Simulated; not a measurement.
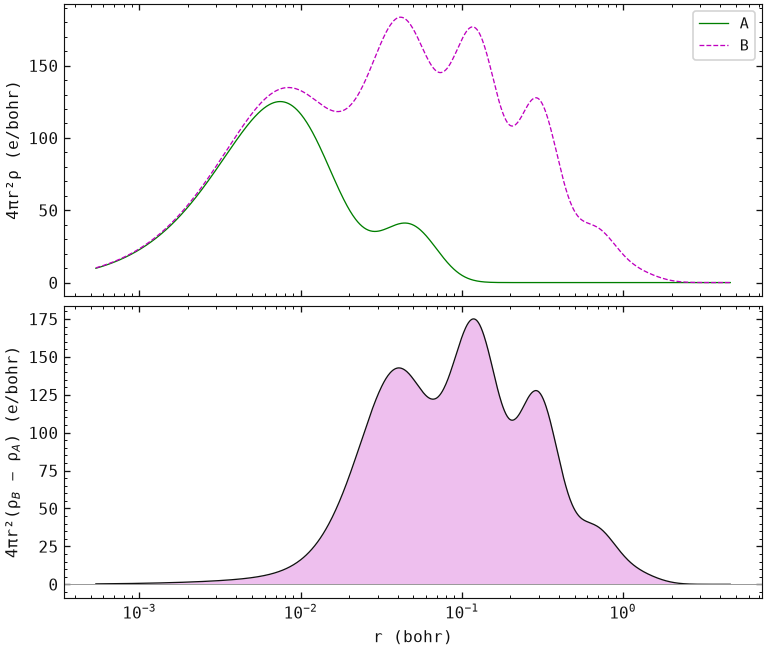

Two charge states of neptunium were computed: Np¹⁰⁺ in [Xe] 4f14 5d10 5f1 6s2 6p2 (high spin); Np⁸⁹⁺ in [He] 2s2. All numbers are computed, not measured: scalar-relativistic Kohn-Sham, PBE, spin-polarised, spherical densities, finite nucleus (the in-house radial solver).

The plot shows both radial densities and the radial density of run B less that of run A; on the logarithmic r axis, areas aren't charges.

> Assign A and B and describe the change of the density.

A is Np⁸⁹⁺ in [He] 2s2; B is Np¹⁰⁺ in [Xe] 4f14 5d10 5f1 6s2 6p2 (high spin). B holds 79 electrons more than A where the difference is positive (most at r = 0.12 bohr) and hardly less anywhere, a net change of +79. The energy of B less that of A is −445.4 keV.

Cost: of two timed runs behind this, the shorter took 0.06 s of wall time and the longer 0.27 s, on one thread (processor not recorded).
